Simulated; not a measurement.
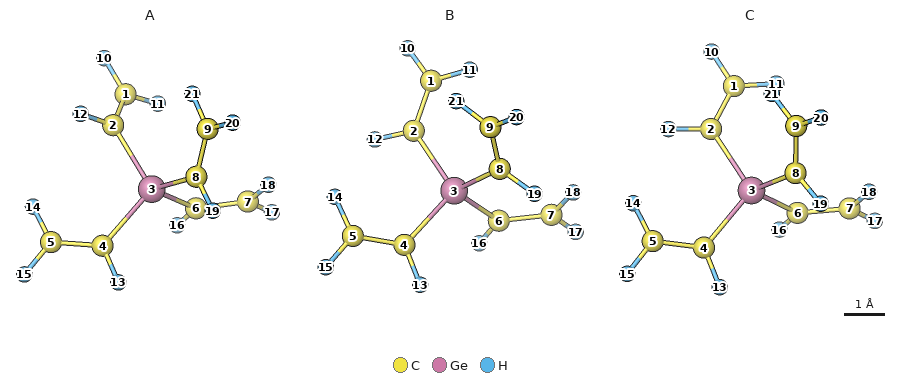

3 geometries from one relaxation of C8H12Ge, in shuffled order. Style: ball-and-stick. Shown at a tilt.

The start comes from PBE-D4/def2-SVP.

The calculation used RKS PBE0-D4/def2-TZVP. (force threshold 0.005 eV/Å; at most 150 steps)

### Put them in the order of the run, from the start to the converged end.

B, C, A. They are steps 0, 30, 42, at +0.190 eV, +0.062 eV relative to the last. After 36 accepted moves (42 points after the start) the energy has fallen by 0.190 eV. The largest force component goes from 0.68 to 0.0047 eV/Å. The line search rejected the trial steps at points 12, 18, 24, 25, 40, 41 of the run, counted from 0. The forces were under the threshold at step 5 (counted from 0), but the run went on from there. The largest move after the best rigid fit is that of H11, 1.85 Å. Largest moves by element: H 1.85 Å, C 0.63 Å, Ge 0.25 Å. Near-neighbour distances that change, for instance: C1–C2 1.346 → 1.328 Å, C1–H10 1.105 → 1.087 Å, C2–H12 1.106 → 1.088 Å, C2–Ge3 1.960 → 1.943 Å. Among other motions, groups turn about C2–Ge3 by about 75°, Ge3–C8 by about 40°, Ge3–C4 by about 25°.

Timing: the PBE0-D4/def2-TZVP relaxation behind this (21 atoms in its input) took 1.8 min of wall time on one NVIDIA H100 GPU, with 4 threads of AMD EPYC 7R13. Launch command: `dft run in.yaml --threads 4 --pin off --events-out ev --progress --plain --max-ram 63488MiB --backend cuda --devices 0, --max-vram 37GiB`. The host and GPU were shared, and the program was a development build.
